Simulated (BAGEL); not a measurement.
# HF/def2-SVP (density fitting with cc-pvqz-jkfit) run of CH3BF3Ge+ (SMILES [CH3][Ge+]([F])[B](F)F)

What is the energy change on altering one bond length of CH3BF3Ge+ at HF/def2-SVP (density fitting with cc-pvqz-jkfit)? 

Program for the calculation: BAGEL 1.2.2.

2 further runs of the same task are left out: 1 that didn't finish, 1 set aside as unsound or not needed.

## 1. The system as given

The species is CH3BF3Ge+ (9 atoms), meant as a singlet with charge +1. SMILES: `[CH3][Ge+]([F])[B](F)F`. The shape comes from GFN2-xTB, which is rough for such elements, and wasn't checked as a minimum.

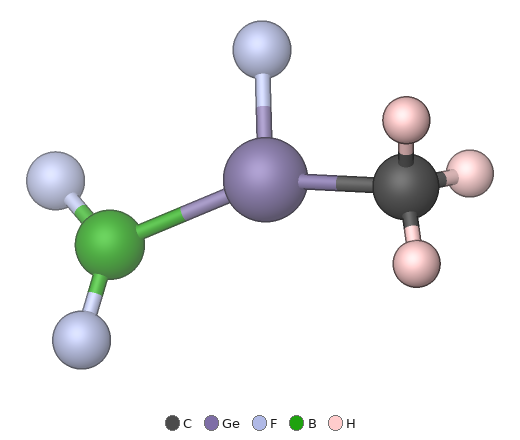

The structure, seen from a chosen angle (carbon dark grey, germanium purple, fluorine light blue, boron green, hydrogen pink).

## 2. A single-point energy at HF/def2-SVP (density fitting with cc-pvqz-jkfit)

Input file input.json:

```json
{ "bagel" : [

{
  "title" : "molecule",
  "basis" : "svp",
  "df_basis" : "cc-pvqz-jkfit",
  "angstrom" : true,
  "geometry" : [
    { "atom" : "C", "xyz" : [      -1.827570,      -0.232630,      -0.019740 ] },
    { "atom" : "Ge", "xyz" : [       0.127990,       0.202360,      -0.000590 ] },
    { "atom" : "F", "xyz" : [       0.165210,       1.931220,      -0.020140 ] },
    { "atom" : "B", "xyz" : [       2.303130,      -0.280720,       0.029180 ] },
    { "atom" : "F", "xyz" : [       3.084040,       0.724700,       0.087070 ] },
    { "atom" : "F", "xyz" : [       2.676590,      -1.500590,      -0.012720 ] },
    { "atom" : "H", "xyz" : [      -2.003290,      -1.308940,      -0.075000 ] },
    { "atom" : "H", "xyz" : [      -2.263930,       0.280640,      -0.885140 ] },
    { "atom" : "H", "xyz" : [      -2.262170,       0.183950,       0.897070 ] }
  ]
},

{ "title" : "hf", "charge" : 1 },

{ "title" : "print", "file" : "orbitals.molden", "orbitals" : true }

]}
```

The run is started by

```console
BAGEL_NUM_THREADS=1 BAGEL input.json > input.out
```

Log:

```text
* using 1 threads per process

  ===============================================================
  ===============================================================

  *** Geometry ***

  { "atom" : "C", "xyz" : [     -3.453607,     -0.439607,     -0.037303 ] },
  { "atom" : "Ge", "xyz" : [      0.241866,      0.382405,     -0.001115 ] },
  { "atom" : "F", "xyz" : [      0.312202,      3.649477,     -0.038059 ] },
  { "atom" : "B", "xyz" : [      4.352285,     -0.530484,      0.055142 ] },
  { "atom" : "F", "xyz" : [      5.827991,      1.369485,      0.164538 ] },
  { "atom" : "F", "xyz" : [      5.058022,     -2.835704,     -0.024037 ] },
  { "atom" : "H", "xyz" : [     -3.785669,     -2.473538,     -0.141729 ] },
  { "atom" : "H", "xyz" : [     -4.278208,      0.530333,     -1.672672 ] },
  { "atom" : "H", "xyz" : [     -4.274882,      0.347615,      1.695217 ] },

  Number of auxiliary basis functions:      901

  Since a DF basis is specified, we compute 2- and 3-index integrals:
    o Being stored without compression. Storage requirement is 0.099 GB

  Number of basis functions:      117
  Number of electrons      :       73

    * METHOD: MOLECULE                             1.53

  *** RHF ***

  === Nuclear Repulsion ===
   431.1160584516

      * DIIS with orbital gradients will be used.

  === RHF iteration (svp) ===
      0      -2436.91616889          0.01841395           0.49
      1      -2437.13631112          0.01312712           0.44
      2      -2437.28599417          0.00134793           0.45
      3      -2437.28839355          0.00059681           0.48
      4      -2437.28879524          0.00011263           0.44
      5      -2437.28881684          0.00003915           0.49
      6      -2437.28881939          0.00001471           0.45
      7      -2437.28881997          0.00000411           0.44
      8      -2437.28882000          0.00000092           0.45
      9      -2437.28882001          0.00000033           0.77
     10      -2437.28882001          0.00000018           0.45
     11      -2437.28882001          0.00000005           0.45
     12      -2437.28882001          0.00000002           0.45
     13      -2437.28882001          0.00000001           0.46
    * SCF iteration converged.

    * Permanent dipole moment:
           (    1.403817,     1.240862,    -0.001605) a.u.

    * METHOD: HF                                   7.49

    * METHOD: PRINT                                0.03

  ===============================================================
```

Wall time 9.6 s (1 thread of Intel Xeon Platinum 8259CL at 2.50GHz (Skylake/Cascade Lake), shared host); peak memory 0.34 GiB.

## 3. The distorted shape at the same level

Input file input.json:

```json
{ "bagel" : [

{
  "title" : "molecule",
  "basis" : "svp",
  "df_basis" : "cc-pvqz-jkfit",
  "angstrom" : true,
  "geometry" : [
    { "atom" : "C", "xyz" : [   -1.478473,   -0.643256,    0.672597 ] },
    { "atom" : "Ge", "xyz" : [    0.477087,   -0.208266,    0.691747 ] },
    { "atom" : "F", "xyz" : [    0.514307,    1.520594,    0.672197 ] },
    { "atom" : "B", "xyz" : [    2.652227,   -0.691346,    0.721517 ] },
    { "atom" : "F", "xyz" : [    3.433137,    0.314074,    0.779407 ] },
    { "atom" : "F", "xyz" : [    3.025687,   -1.911216,    0.679617 ] },
    { "atom" : "H", "xyz" : [   -1.654193,   -1.719566,    0.617337 ] },
    { "atom" : "H", "xyz" : [   -2.263930,    0.280640,   -0.885140 ] },
    { "atom" : "H", "xyz" : [   -1.913073,   -0.226676,    1.589407 ] }
  ]
},
{
  "title" : "hf",
  "charge" : 1
},
{
  "title" : "print",
  "file" : "orbitals.molden",
  "orbitals" : true
}

]}
```

The run is started by

```console
BAGEL_NUM_THREADS=1 BAGEL input.json > input.out
```

Log:

```text
* using 1 threads per process

  ===============================================================
  ===============================================================

  *** Geometry ***

  { "atom" : "C", "xyz" : [     -2.793909,     -1.215578,      1.271024 ] },
  { "atom" : "Ge", "xyz" : [      0.901564,     -0.393566,      1.307212 ] },
  { "atom" : "F", "xyz" : [      0.971899,      2.873506,      1.270268 ] },
  { "atom" : "B", "xyz" : [      5.011983,     -1.306455,      1.363470 ] },
  { "atom" : "F", "xyz" : [      6.487689,      0.593514,      1.472866 ] },
  { "atom" : "F", "xyz" : [      5.717720,     -3.611675,      1.284290 ] },
  { "atom" : "H", "xyz" : [     -3.125972,     -3.249509,      1.166598 ] },
  { "atom" : "H", "xyz" : [     -4.278208,      0.530333,     -1.672672 ] },
  { "atom" : "H", "xyz" : [     -3.615184,     -0.428356,      3.003544 ] },

  Number of auxiliary basis functions:      901

  Since a DF basis is specified, we compute 2- and 3-index integrals:
    o Being stored without compression. Storage requirement is 0.099 GB

  Number of basis functions:      117
  Number of electrons      :       73

    * METHOD: MOLECULE                             1.47

  *** RHF ***

  === Nuclear Repulsion ===
   427.9211263626

      * DIIS with orbital gradients will be used.

  === RHF iteration (svp) ===
      0      -2436.77559221          0.01803473           0.48
      1      -2436.99064961          0.01294623           0.44
      2      -2437.13821107          0.00129061           0.44
      3      -2437.14075166          0.00056690           0.46
      4      -2437.14112117          0.00011665           0.46
      5      -2437.14114552          0.00003031           0.44
      6      -2437.14114789          0.00001319           0.44
      7      -2437.14114834          0.00000479           0.44
      8      -2437.14114840          0.00000186           0.44
      9      -2437.14114841          0.00000072           0.44
     10      -2437.14114841          0.00000034           0.48
     11      -2437.14114841          0.00000012           0.44
     12      -2437.14114841          0.00000004           0.43
     13      -2437.14114841          0.00000002           0.43
     14      -2437.14114841          0.00000001           0.44
    * SCF iteration converged.

    * Permanent dipole moment:
           (    1.565693,     1.173187,     0.154607) a.u.

    * METHOD: HF                                   7.48

    * METHOD: PRINT                                0.03

  ===============================================================
```

Wall time 9.3 s (1 thread of Intel Xeon Platinum 8259CL at 2.50GHz (Skylake/Cascade Lake), shared host); peak memory 0.34 GiB.

## 4. What came out

At HF/def2-SVP (density fitting with cc-pvqz-jkfit):

```
                                                         quantity           value
                                        first shape: total energy  -2437.28882 Eh
                                         first shape: HOMO energy       -17.93 eV
                                         first shape: LUMO energy        -5.94 eV
                                       first shape: HOMO–LUMO gap        11.99 eV
                                    distorted shape: total energy  -2437.14115 Eh
                                     distorted shape: HOMO energy       -16.20 eV
                                     distorted shape: LUMO energy        -5.99 eV
                                   distorted shape: HOMO–LUMO gap        10.21 eV
energy change with the C1–H8 bond stretched from 1.097 to 1.974 Å        4.018 eV
```

**Reading.** With the C1–H8 bond stretched from 1.097 to 1.974 Å the energy rises by 4.02 eV (388 kJ/mol). The first shape isn't relaxed at this level, so the change isn't measured from a minimum.
